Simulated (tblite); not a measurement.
# Run report: C₄H₁₄PSi₂ (charge −1), geometry relaxation

The run: geometry relaxation of C₄H₁₄PSi₂, charge −1. Method and program: GFN2-xTB geometry optimisation, gas phase (tblite 0.8.0).

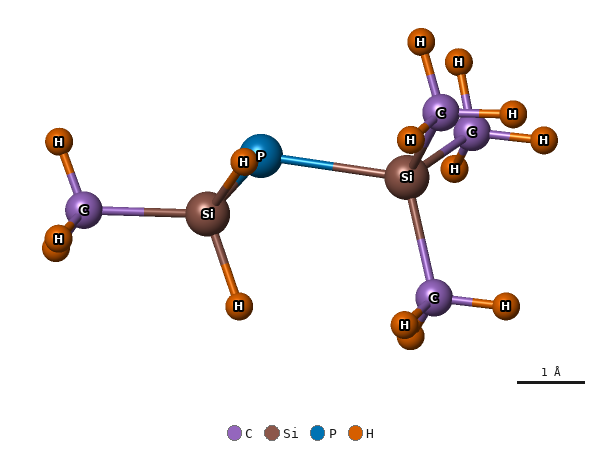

Figure 1. The starting structure (ball-and-stick view, seen at a tilt). Bond lengths as drawn: C–H 1.08 to 1.10 Å, C–Si 1.86 to 1.89 Å, H–Si 1.47 to 1.49 Å and P–Si 2.22 to 2.27 Å.

**Summary**

```csv
quantity,value
outcome,converged
total energy,−594.9450 eV
hardware,"1 CPU thread, shared host"
wall time,0.71 s
peak memory,0.18 GiB
```

**The input**
```
{"job": {"kind": "relax", "xc": "GFN2-xTB", "basis": "xTB"}, "charge": -1, "multiplicity": 1}
C      3.883400     0.434700     0.173900
Si     2.035400     0.625300     0.217700
P      1.011600    -1.233800    -0.421400
Si    -1.103500    -0.455600    -0.178600
C     -2.256200    -1.871200    -0.660500
C     -1.467300    -0.018200     1.606800
C     -1.443800     0.997200    -1.293700
H      4.376100     1.362900     0.503400
H      4.220800    -0.371900     0.833000
H      4.221900     0.212600    -0.833000
H      1.596500     0.933300     1.606300
H      1.609700     1.724200    -0.660900
H     -3.304300    -1.557200    -0.555700
H     -2.081600    -2.161600    -1.711600
H     -2.099400    -2.737200    -0.030300
H     -1.204500    -0.839700     2.293900
H     -0.905100     0.873400     1.926800
H     -2.528900     0.191700     1.740100
H     -1.174000     0.769900    -2.319500
H     -2.504000     1.249200    -1.264100
H     -0.891600     1.888800    -0.973200
```

The first line tells a small driver script what to run in tblite; the rest is the geometry in Å.

Launch command:
```bash
OMP_NUM_THREADS=1 python <driver script> task.json out
```

**Output**
```
step      E/eV     max force
  0    -594.57620    3.058
  1    -594.79816    1.496
  2    -594.85823    0.531
  3    -594.87300    0.585
  4    -594.90328    0.369
  5    -594.91124    0.200
  6    -594.91832    0.156
  7    -594.92185    0.183
  8    -594.92645    0.219
  9    -594.92983    0.164
 10    -594.93187    0.097
 11    -594.93303    0.073
 12    -594.93414    0.070
 13    -594.93527    0.089
 14    -594.93619    0.073
 15    -594.93685    0.060
 16    -594.93745    0.074
 17    -594.93809    0.076
 18    -594.93871    0.073
 19    -594.93932    0.066
 20    -594.93999    0.064
 21    -594.94073    0.066
 22    -594.94142    0.068
 23    -594.94191    0.048
 24    -594.94221    0.040
 25    -594.94244    0.035
 26    -594.94263    0.028
 27    -594.94276    0.023
 28    -594.94284    0.019
 29    -594.94290    0.017
 30    -594.94296    0.024
 31    -594.94303    0.027
 32    -594.94310    0.023
 33    -594.94316    0.019
 34    -594.94323    0.018
 35    -594.94330    0.019
 36    -594.94337    0.022
 37    -594.94344    0.019
 38    -594.94351    0.017
 39    -594.94362    0.026
 40    -594.94380    0.042
 41    -594.94406    0.051
 42    -594.94426    0.037
 43    -594.94434    0.013
 44    -594.94436    0.012
 45    -594.94438    0.011
 46    -594.94440    0.012
 47    -594.94443    0.013
 48    -594.94447    0.013
 49    -594.94452    0.015
 50    -594.94456    0.014
 51    -594.94462    0.018
 52    -594.94466    0.016
 53    -594.94471    0.017
 54    -594.94476    0.014
 55    -594.94481    0.019
 56    -594.94487    0.021
 57    -594.94493    0.020
 58    -594.94499    0.018
 59    -594.94502    0.016
 60    -594.94505    0.009
```

**Trajectory as extended XYZ (Å, eV, eV/Å), 10 of the 61 frames kept, from step=0 to step=60**
```
21
Properties=species:S:1:pos:R:3:forces:R:3 step=0 energy=-594.57620
C     3.8834    0.4347    0.1739    1.0250   0.2440   0.3090
Si    2.0354    0.6253    0.2177   -1.8670  -1.3560  -0.1690
P     1.0116   -1.2338   -0.4214   -0.5190   0.8860   0.2570
Si   -1.1035   -0.4556   -0.1786    2.6890  -1.4500  -0.1430
C    -2.2562   -1.8712   -0.6605   -0.6390  -0.0610  -0.5780
C    -1.4673   -0.0182    1.6068   -0.2570   0.3560   1.1220
C    -1.4438    0.9972   -1.2937   -0.5110   1.0710  -0.2610
H     4.3761    1.3629    0.5034   -0.0760  -0.3470  -0.1360
H     4.2208   -0.3719    0.8330   -0.1100   0.2370  -0.2350
H     4.2219    0.2126   -0.8330    0.0420  -0.0100   0.0690
H     1.5965    0.9333    1.6063    0.2890   0.3350  -0.1570
H     1.6097    1.7242   -0.6609    0.2210   0.3520   0.1520
H    -3.3043   -1.5572   -0.5557    0.2210  -0.2180  -0.1170
H    -2.0816   -2.1616   -1.7116   -0.1480   0.0920   0.6350
H    -2.0994   -2.7372   -0.0303    0.0340  -0.0160  -0.0650
H    -1.2045   -0.8397    2.2939   -0.0730   0.4020  -0.4210
H    -0.9051    0.8734    1.9268   -0.2330  -0.4280  -0.1610
H    -2.5289    0.1917    1.7401    0.0080   0.0560   0.1690
H    -1.1740    0.7699   -2.3195    0.0230   0.0590   0.0600
H    -2.5040    1.2492   -1.2641   -0.0210   0.1300  -0.1710
H    -0.8916    1.8888   -0.9732   -0.0980  -0.3340  -0.1560
21
Properties=species:S:1:pos:R:3:forces:R:3 step=7 energy=-594.92185
C     3.8705    0.4388    0.1760    0.0170  -0.0480  -0.0200
Si    1.9688    0.5552    0.2036    0.0470  -0.0590  -0.0010
P     1.0278   -1.2834   -0.4421   -0.1040   0.1430   0.0490
Si   -0.9984   -0.5068   -0.1829    0.0390  -0.0620  -0.0250
C    -2.2573   -1.8657   -0.6635    0.0050  -0.0500  -0.0150
C    -1.4833   -0.0098    1.6142    0.0350  -0.0110  -0.0290
C    -1.4639    1.0042   -1.2836    0.0370  -0.0220  -0.0080
H     4.3578    1.3539    0.4989   -0.1080   0.0770   0.0250
H     4.2161   -0.3587    0.8223   -0.0160  -0.0590   0.0550
H     4.2270    0.2154   -0.8222   -0.0150  -0.0100  -0.0760
H     1.6417    0.9998    1.5845    0.0550   0.0570  -0.0560
H     1.6559    1.7616   -0.6050    0.0500   0.0260   0.0680
H    -3.2931   -1.5555   -0.5633   -0.0010   0.0750   0.0440
H    -2.1008   -2.1693   -1.6910    0.0110  -0.0130  -0.0730
H    -2.1068   -2.7424   -0.0450   -0.0160  -0.0320   0.0350
H    -1.2123   -0.8177    2.2858   -0.0230  -0.0320   0.0310
H    -0.9183    0.8619    1.9254    0.0090   0.0580  -0.0220
H    -2.5404    0.2024    1.7550    0.0000  -0.0030  -0.0730
H    -1.1837    0.7913   -2.3094   -0.0120  -0.0310  -0.0640
H    -2.5193    1.2640   -1.2761   -0.0200  -0.0440   0.0740
H    -0.8971    1.8778   -0.9821    0.0100   0.0380   0.0800
21
Properties=species:S:1:pos:R:3:forces:R:3 step=13 energy=-594.93527
C     3.8681    0.4267    0.1715    0.0350   0.0050   0.0080
Si    1.9726    0.5500    0.2033    0.0230   0.0060  -0.0220
P     1.0220   -1.2771   -0.4403    0.0830  -0.0320  -0.0070
Si   -0.9954   -0.5164   -0.1859   -0.0290   0.0110  -0.0300
C    -2.2546   -1.8728   -0.6669   -0.0440  -0.0270  -0.0170
C    -1.4793   -0.0112    1.6058   -0.0170   0.0140   0.0370
C    -1.4602    0.9976   -1.2805   -0.0220   0.0310  -0.0020
H     4.3194    1.3596    0.5003   -0.0010  -0.0350  -0.0110
H     4.2162   -0.3652    0.8264    0.0050   0.0170  -0.0260
H     4.2280    0.2131   -0.8294   -0.0010  -0.0040   0.0280
H     1.6688    1.0291    1.5713   -0.0010   0.0120   0.0840
H     1.6830    1.7768   -0.5766    0.0020   0.0460  -0.0460
H    -3.2823   -1.5376   -0.5550    0.0010   0.0090  -0.0030
H    -2.1082   -2.1769   -1.6979   -0.0110   0.0070   0.0130
H    -2.1176   -2.7509   -0.0458   -0.0060  -0.0070   0.0020
H    -1.2207   -0.8145    2.2903   -0.0100   0.0210  -0.0110
H    -0.9201    0.8676    1.9139   -0.0030  -0.0130  -0.0310
H    -2.5386    0.2027    1.7291   -0.0010   0.0030  -0.0420
H    -1.1914    0.7946   -2.3143   -0.0170   0.0150   0.0470
H    -2.5193    1.2479   -1.2538    0.0260  -0.0310   0.0280
H    -0.8992    1.8738   -0.9659   -0.0140  -0.0460   0.0010
21
Properties=species:S:1:pos:R:3:forces:R:3 step=20 energy=-594.93999
C     3.8729    0.4244    0.1712    0.0080   0.0210   0.0080
Si    1.9777    0.5658    0.2078    0.0200  -0.0100  -0.0110
P     1.0433   -1.2723   -0.4380    0.0090   0.0210   0.0070
Si   -0.9864   -0.5337   -0.1926   -0.0280   0.0310   0.0080
C    -2.2632   -1.8794   -0.6688    0.0160   0.0120  -0.0050
C    -1.4820   -0.0111    1.5925   -0.0040   0.0000   0.0080
C    -1.4635    0.9895   -1.2692   -0.0050  -0.0010  -0.0020
H     4.3211    1.3579    0.5001    0.0550  -0.0300  -0.0120
H     4.2224   -0.3687    0.8242   -0.0180   0.0290  -0.0110
H     4.2322    0.2086   -0.8295   -0.0120   0.0170   0.0240
H     1.6851    1.0393    1.5880    0.0020   0.0000  -0.0460
H     1.6989    1.7963   -0.5833    0.0050  -0.0410   0.0430
H    -3.2861   -1.5281   -0.5532    0.0380  -0.0230  -0.0020
H    -2.1220   -2.1812   -1.7014   -0.0240  -0.0130   0.0250
H    -2.1310   -2.7583   -0.0466   -0.0300   0.0080  -0.0270
H    -1.2332   -0.8047    2.2917   -0.0200   0.0190  -0.0100
H    -0.9219    0.8704    1.8919   -0.0200  -0.0170  -0.0220
H    -2.5429    0.2078    1.6959    0.0240   0.0020  -0.0130
H    -1.2043    0.8024   -2.3076   -0.0210   0.0090   0.0180
H    -2.5242    1.2299   -1.2252    0.0360  -0.0040   0.0130
H    -0.9015    1.8624   -0.9484   -0.0300  -0.0310   0.0050
21
Properties=species:S:1:pos:R:3:forces:R:3 step=27 energy=-594.94276
C     3.8834    0.4306    0.1733    0.0060  -0.0060  -0.0020
Si    1.9894    0.5715    0.2099   -0.0130   0.0130   0.0090
P     1.0554   -1.2668   -0.4361   -0.0040   0.0010   0.0000
Si   -0.9814   -0.5434   -0.1961   -0.0100  -0.0190   0.0080
C    -2.2652   -1.8840   -0.6713    0.0010  -0.0060  -0.0010
C    -1.4868   -0.0107    1.5822   -0.0020   0.0000  -0.0120
C    -1.4685    0.9823   -1.2604   -0.0040  -0.0010   0.0050
H     4.3519    1.3546    0.4989    0.0030   0.0040   0.0020
H     4.2220   -0.3670    0.8245    0.0200  -0.0080   0.0020
H     4.2328    0.2102   -0.8288    0.0200  -0.0050  -0.0070
H     1.6939    1.0471    1.5869   -0.0010  -0.0020  -0.0120
H     1.7085    1.8006   -0.5769   -0.0030  -0.0050   0.0060
H    -3.2837   -1.5237   -0.5514    0.0060   0.0030  -0.0010
H    -2.1364   -2.1898   -1.7037    0.0060  -0.0010   0.0000
H    -2.1465   -2.7658   -0.0513    0.0090  -0.0010  -0.0010
H    -1.2488   -0.7960    2.2934   -0.0130   0.0130  -0.0020
H    -0.9259    0.8729    1.8714   -0.0100  -0.0060   0.0100
H    -2.5472    0.2149    1.6695    0.0060   0.0040   0.0070
H    -1.2202    0.8094   -2.3030   -0.0100   0.0070  -0.0030
H    -2.5279    1.2186   -1.1999   -0.0090   0.0060  -0.0010
H    -0.9077    1.8514   -0.9314    0.0000   0.0090  -0.0060
21
Properties=species:S:1:pos:R:3:forces:R:3 step=33 energy=-594.94316
C     3.8886    0.4292    0.1728    0.0030  -0.0030  -0.0010
Si    1.9928    0.5720    0.2102    0.0050   0.0000   0.0030
P     1.0553   -1.2651   -0.4354    0.0010  -0.0030  -0.0010
Si   -0.9829   -0.5458   -0.1966    0.0140   0.0110   0.0070
C    -2.2644   -1.8876   -0.6724    0.0100   0.0080   0.0030
C    -1.4901   -0.0096    1.5800   -0.0060   0.0020   0.0070
C    -1.4722    0.9819   -1.2584   -0.0040   0.0020  -0.0040
H     4.3576    1.3531    0.4984   -0.0040   0.0080   0.0030
H     4.2300   -0.3679    0.8236    0.0010  -0.0060   0.0040
H     4.2409    0.2089   -0.8286    0.0000  -0.0020  -0.0070
H     1.6938    1.0493    1.5853    0.0080  -0.0060  -0.0010
H     1.7082    1.8011   -0.5744    0.0070  -0.0010  -0.0050
H    -3.2808   -1.5225   -0.5516   -0.0060  -0.0170  -0.0040
H    -2.1358   -2.1927   -1.7049    0.0020  -0.0010  -0.0020
H    -2.1456   -2.7693   -0.0525    0.0000   0.0020  -0.0010
H    -1.2564   -0.7924    2.2947   -0.0030  -0.0140   0.0020
H    -0.9290    0.8727    1.8714    0.0040   0.0080  -0.0030
H    -2.5494    0.2188    1.6667   -0.0140   0.0060  -0.0040
H    -1.2280    0.8128   -2.3024   -0.0040  -0.0080  -0.0110
H    -2.5313    1.2191   -1.1953   -0.0120   0.0050   0.0070
H    -0.9101    1.8508   -0.9310    0.0000   0.0060   0.0060
21
Properties=species:S:1:pos:R:3:forces:R:3 step=40 energy=-594.94380
C     3.8994    0.4256    0.1718   -0.0200   0.0030   0.0000
Si    2.0016    0.5698    0.2097    0.0250  -0.0200  -0.0120
P     1.0548   -1.2634   -0.4344   -0.0240   0.0140   0.0070
Si   -0.9844   -0.5419   -0.1935    0.0110   0.0160  -0.0370
C    -2.2585   -1.8892   -0.6735   -0.0060  -0.0100   0.0020
C    -1.5003   -0.0054    1.5805    0.0030  -0.0020  -0.0090
C    -1.4827    0.9850   -1.2566    0.0040  -0.0120   0.0130
H     4.3629    1.3528    0.4983    0.0050  -0.0200  -0.0070
H     4.2428   -0.3708    0.8238   -0.0100   0.0180  -0.0130
H     4.2534    0.2065   -0.8302   -0.0100   0.0060   0.0210
H     1.7043    1.0469    1.5841    0.0060   0.0000   0.0160
H     1.7180    1.7986   -0.5750    0.0080   0.0050  -0.0080
H    -3.2788   -1.5351   -0.5558   -0.0150   0.0140   0.0010
H    -2.1269   -2.1949   -1.7052    0.0160   0.0040  -0.0130
H    -2.1377   -2.7707   -0.0544    0.0170  -0.0130   0.0140
H    -1.2759   -0.7911    2.2947   -0.0030  -0.0070   0.0110
H    -0.9353    0.8735    1.8742    0.0040   0.0070   0.0110
H    -2.5588    0.2298    1.6599   -0.0100   0.0040  -0.0030
H    -1.2478    0.8138   -2.3032   -0.0080   0.0040   0.0210
H    -2.5417    1.2234   -1.1831    0.0140  -0.0050   0.0000
H    -0.9173    1.8538   -0.9327   -0.0060  -0.0050  -0.0140
21
Properties=species:S:1:pos:R:3:forces:R:3 step=47 energy=-594.94443
C     3.9059    0.4231    0.1708    0.0090  -0.0010   0.0010
Si    2.0095    0.5673    0.2093    0.0020   0.0020  -0.0050
P     1.0503   -1.2599   -0.4328    0.0050   0.0000  -0.0010
Si   -0.9871   -0.5368   -0.1936   -0.0080  -0.0040   0.0090
C    -2.2529   -1.8928   -0.6745    0.0030   0.0030  -0.0030
C    -1.5099   -0.0014    1.5799   -0.0020   0.0020   0.0000
C    -1.4928    0.9877   -1.2532   -0.0020   0.0020  -0.0010
H     4.3710    1.3491    0.4970   -0.0010   0.0000   0.0000
H     4.2506   -0.3720    0.8227   -0.0070  -0.0070   0.0010
H     4.2614    0.2046   -0.8300   -0.0080  -0.0040  -0.0050
H     1.7187    1.0434    1.5857   -0.0040   0.0060   0.0070
H     1.7323    1.7962   -0.5782   -0.0030   0.0050   0.0010
H    -3.2767   -1.5455   -0.5604    0.0110  -0.0040   0.0020
H    -2.1137   -2.1958   -1.7066    0.0020  -0.0020   0.0080
H    -2.1241   -2.7732   -0.0542    0.0000   0.0070  -0.0070
H    -1.2973   -0.7905    2.2952   -0.0040   0.0090  -0.0070
H    -0.9416    0.8738    1.8805    0.0000  -0.0110   0.0030
H    -2.5677    0.2416    1.6511    0.0070  -0.0030  -0.0010
H    -1.2698    0.8144   -2.3016   -0.0020   0.0010   0.0010
H    -2.5507    1.2260   -1.1693    0.0030   0.0000   0.0010
H    -0.9244    1.8576   -0.9383    0.0000  -0.0020  -0.0060
21
Properties=species:S:1:pos:R:3:forces:R:3 step=53 energy=-594.94471
C     3.9080    0.4190    0.1694   -0.0090  -0.0020   0.0000
Si    2.0127    0.5721    0.2110   -0.0100   0.0070   0.0060
P     1.0517   -1.2541   -0.4310    0.0060   0.0030   0.0020
Si   -0.9860   -0.5331   -0.1918    0.0000   0.0020  -0.0030
C    -2.2432   -1.8951   -0.6759   -0.0060  -0.0010   0.0020
C    -1.5157    0.0009    1.5802    0.0000   0.0000   0.0010
C    -1.4988    0.9893   -1.2522    0.0000   0.0030  -0.0010
H     4.3784    1.3427    0.4945    0.0060  -0.0070  -0.0010
H     4.2468   -0.3790    0.8207    0.0060   0.0000  -0.0030
H     4.2579    0.1978   -0.8329    0.0030  -0.0020   0.0030
H     1.7243    1.0471    1.5897   -0.0010   0.0050  -0.0160
H     1.7386    1.8008   -0.5785   -0.0040   0.0020   0.0120
H    -3.2674   -1.5508   -0.5619   -0.0120  -0.0030  -0.0020
H    -2.1031   -2.1995   -1.7072    0.0080   0.0090  -0.0020
H    -2.1131   -2.7753   -0.0560    0.0060   0.0010   0.0070
H    -1.3147   -0.7909    2.2952    0.0010  -0.0100  -0.0030
H    -0.9439    0.8704    1.8893    0.0060   0.0020  -0.0050
H    -2.5721    0.2510    1.6449   -0.0040   0.0020  -0.0030
H    -1.2872    0.8138   -2.3025    0.0010  -0.0090  -0.0020
H    -2.5553    1.2294   -1.1586   -0.0040  -0.0010   0.0040
H    -0.9270    1.8602   -0.9468    0.0070  -0.0010   0.0040
21
Properties=species:S:1:pos:R:3:forces:R:3 step=60 energy=-594.94505
C     3.9075    0.4130    0.1677    0.0010   0.0000  -0.0020
Si    2.0136    0.5802    0.2133    0.0010   0.0010   0.0060
P     1.0538   -1.2460   -0.4281   -0.0090   0.0020   0.0000
Si   -0.9854   -0.5286   -0.1903    0.0050   0.0040  -0.0040
C    -2.2348   -1.8964   -0.6758    0.0010   0.0000   0.0010
C    -1.5212    0.0022    1.5802    0.0010  -0.0020  -0.0030
C    -1.5042    0.9910   -1.2517    0.0030  -0.0070   0.0030
H     4.3887    1.3316    0.4909    0.0010   0.0040   0.0010
H     4.2425   -0.3882    0.8172   -0.0020  -0.0020   0.0020
H     4.2520    0.1880   -0.8356    0.0030   0.0000  -0.0040
H     1.7267    1.0580    1.5904    0.0010   0.0030   0.0020
H     1.7405    1.8111   -0.5722    0.0010   0.0040  -0.0020
H    -3.2621   -1.5602   -0.5649   -0.0060  -0.0030  -0.0020
H    -2.0873   -2.1980   -1.7068   -0.0030  -0.0030  -0.0030
H    -2.0980   -2.7749   -0.0551   -0.0020  -0.0050   0.0000
H    -1.3327   -0.7956    2.2919    0.0010  -0.0050   0.0030
H    -0.9429    0.8647    1.8968    0.0030   0.0020   0.0010
H    -2.5756    0.2618    1.6377   -0.0020   0.0040   0.0030
H    -1.3049    0.8084   -2.3033   -0.0010   0.0020   0.0010
H    -2.5592    1.2335   -1.1463    0.0030   0.0050  -0.0020
H    -0.9260    1.8612   -0.9563    0.0000  -0.0030  -0.0020
```

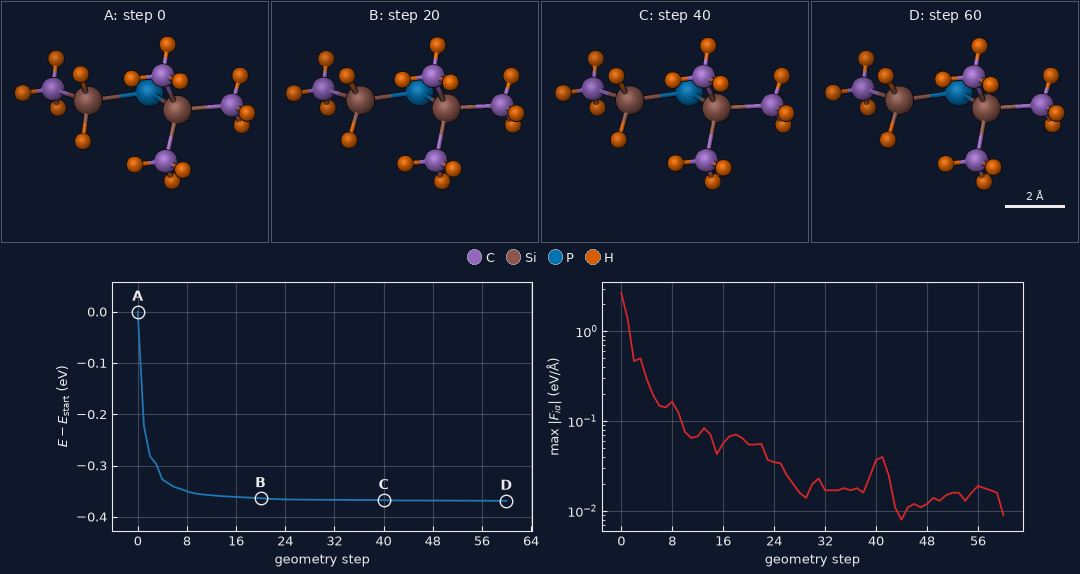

Figure 2. Frames of the relaxation (ball-and-stick view, seen at a tilt) above the curves, on which the letters mark them (steps are counted from 0).

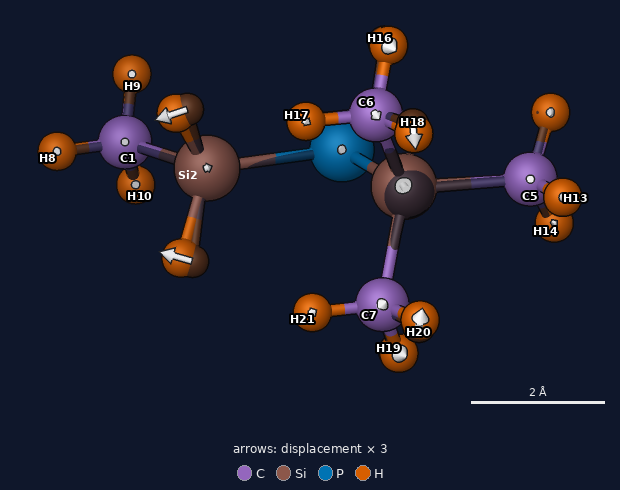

Figure 3. Start (faint) and end (solid) with the displacements as white arrows, magnified 3 times (ball-and-stick view, seen at a tilt). The two geometries are laid on each other by the best rigid fit. The energy falls by 0.369 eV in 60 geometry steps. The largest force component goes from 2.7 to 0.009 eV/Å. The largest moves after the best rigid fit, 0.18 Å, are those of H11 and H12. Largest moves by element: H 0.18 Å, Si 0.14 Å, C 0.07 Å, P 0.04 Å. Among the contacts that change: P3–Si4 2.267 → 2.175 Å, Si4–C7 1.863 → 1.925 Å, Si2–P3 2.216 → 2.160 Å, Si4–C6 1.874 → 1.924 Å. Among the angles that change: P3–Si2–H11 107.8° → 117.5°, P3–Si2–H12 108.7° → 117.5°, C6–Si4–C7 110.7° → 102.4°. (Atoms are counted from 1 in the order of the input.)

Hardware used: one thread of Intel Xeon Platinum 8375C. The machine was shared with other jobs.
